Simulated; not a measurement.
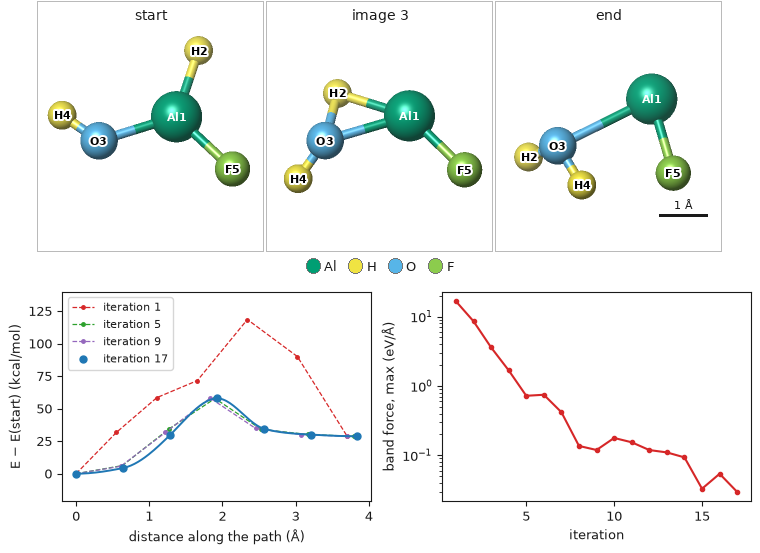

A search for the minimum-energy path of AlH$_{2}$OF by the nudged elastic band. Images are numbered from 0 (start) to 6 (end). The plot follows the band through its iterations. A ball-and-stick model, seen at a tilt.

Theory: RKS PBE-D4/def2-SVP. Run with 5 movable images; climbing image; force threshold 0.03 eV/Å; iteration limit 60; starting path through a guess of the saddle point.

> Did the band converge, and can the barrier be trusted?

The result is final at these settings. The band converged in 17 iterations. The largest component of the band force went from 17 to 0.03 eV/Å. The climbing image converged on the top of the path. Its vibrational analysis gives one imaginary mode (1260i cm⁻¹), as a transition state must have. The first iteration put the highest image at 118.5 kcal/mol. Forward barrier 57.9 kcal/mol, backward barrier 29.1 kcal/mol, with image 3 at the top; the reaction energy is +28.8 kcal/mol.

The run took 91 s on 1 thread of Arm Neoverse V1, with other jobs on the host, peak memory 0.088 GiB.
